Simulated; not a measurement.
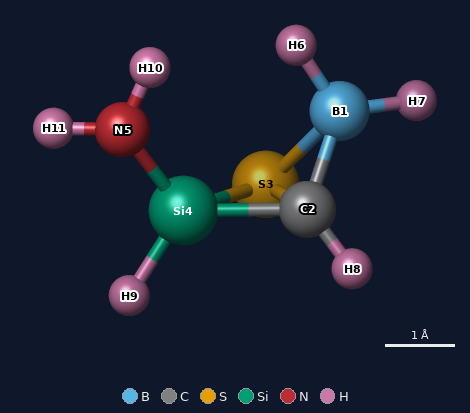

The structure (ball-and-stick view, seen at a tilt; atoms are numbered from 1 in the order of the input).

**CH6BNSSi: one change and its effect**

System: CH6BNSSi.
Method of run 1: RKS SPW92 (LDA)/def2-TZVPP.

The geometry comes from this level: PBE0-D4/def2-TZVP. Text and figures count atoms from 1; the logs count them from 0 in places.

### The input, run 1
```yaml
crystal:
  periodic: [false, false, false]
  atoms:
    - {symbol: B, position_ang: [-0.248710, -1.567103, 0.554352]}
    - {symbol: C, position_ang: [0.017800, -0.188664, 1.242852]}
    - {symbol: S, position_ang: [-1.745013, -0.157343, 0.452214]}
    - {symbol: Si, position_ang: [-0.046662, 1.083271, -0.042647]}
    - {symbol: N, position_ang: [0.861223, 0.927551, -1.454644]}
    - {symbol: H, position_ang: [0.186111, -1.780604, -0.544926]}
    - {symbol: H, position_ang: [-0.609265, -2.487856, 1.230027]}
    - {symbol: H, position_ang: [0.002554, -0.021679, 2.314028]}
    - {symbol: H, position_ang: [-0.283300, 2.509684, 0.248849]}
    - {symbol: H, position_ang: [1.129544, 0.015364, -1.788222]}
    - {symbol: H, position_ang: [0.801118, 1.610478, -2.191181]}
basis:
  gaussian: {orbitals: def2-TZVPP}
hamiltonian: {xc: lda}
output: {orbitals: {seedname: orbitals}}
```

Hardware: 4 CPU threads, shared host.

### Output (run 1)
```
Functional definition: SPW92
  exchange = slater_x
  correlation = pw_c
1430 factors; their error is unknown
mean field evaluation 1: about -21894.2002 eV, gradient 1.0e2 eV
mean field evaluation 2: about -21777.7007 eV, gradient 2.1e2 eV
mean field evaluation 4: about -21915.7651 eV, gradient 2.6e1 eV
mean field evaluation 8: about -21917.7003 eV, gradient 3.2e-1 eV
mean field evaluation 16: about -21917.6758 eV, gradient 1.2e-3 eV
mean field -21917.67579439 eV, -805.4597291097 hartree, gradient 8.6e-5 eV, S^2 0.000000; 0 other end points of the search recorded, 0 dependent functions left out
reference -21917.67583638 eV, -805.4597306529 hartree; 27, 27 occupied and 234, 234 virtual orbitals, 1430 factors
Total energy: -21917.67583638 eV, -805.4597306529 hartree
```

The input of run 2 differs as follows (lines with − go, lines with + come):
```diff
-hamiltonian: {xc: lda}
+hamiltonian: {xc: {name: wB97X-V}}
```

How does run 2 compare with run 1?

The total energies belong to different methods, so their difference says nothing on which is more stable or more accurate. The HOMO goes from −6.48 to −9.88 eV. The LUMO goes from −1.53 to 1.84 eV.

### Output (run 2)
```
Functional definition: wB97X-V
  parameter omega = 0.3/bohr
  parameter cx = 0.167
  parameter cx1 = 0.603
  parameter cx2 = 1.194
  parameter css0 = 0.556
  parameter css1 = -0.257
  parameter cos0 = 1.219
  parameter cos1 = -1.850
  parameter b = 6.0
  parameter c = 0.01
  exchange = spin_sum(e_x_unif_sr(omega)*poly(b97_u_x, 1 - cx, cx1, cx2)) + cx*exact_x_sr(omega) + exact_x_lr(omega)
  correlation = spin_sum(e_c_pw_same_spin*poly(b97_u_same, css0, css1))
      + integral(e_c_pw_opposite_spin*poly(b97_u_opposite, cos0, cos1)) + vv10(b, c)
1440 factors; their error is unknown
338 factors; integrals over basis functions are off by at most 9.7e-6 eV
mean field evaluation 1: about -22006.8997 eV, gradient 5.4e1 eV
mean field evaluation 2: about -22007.5131 eV, gradient 5.1e1 eV
mean field evaluation 4: about -22012.9523 eV, gradient 1.8e0 eV
mean field evaluation 8: about -22012.9662 eV, gradient 6.0e-2 eV
mean field evaluation 16: about -22012.9733 eV, gradient 9.5e-5 eV
mean field -22012.97328338 eV, -808.9618472350 hartree, gradient 2.9e-5 eV, S^2 0.000000; 0 other end points of the search recorded, 0 dependent functions left out
reference -22012.97328118 eV, -808.9618471541 hartree; 27, 27 occupied and 234, 234 virtual orbitals, 1440 factors
Total energy: -22012.97328118 eV, -808.9618471541 hartree
```

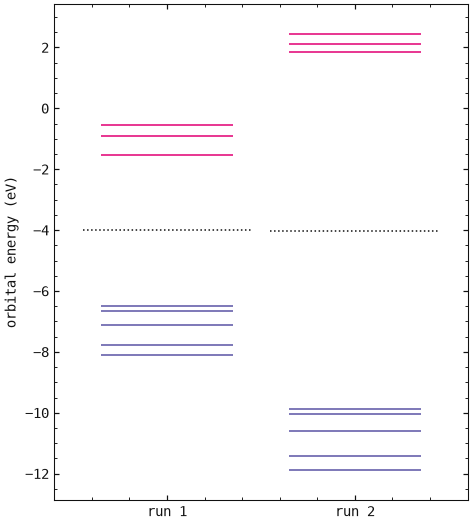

The five highest filled and three lowest empty orbital energies of the two runs; the dotted lines part filled from empty levels. The HOMO–LUMO gap is 4.95 eV in run 1 and 11.72 eV in run 2.

### The two runs side by side

| quantity | run 1 | run 2 |
| --- | --- | --- |
| outcome | converged | converged |
| total energy (hartree) | −805.459731 | −808.961847 |
| HOMO (eV) | −6.48 | −9.88 |
| LUMO (eV) | −1.53 | 1.84 |
| basis functions | 261 | 261 |
| wall time (shared host) | 1.1 s | 5.5 s |
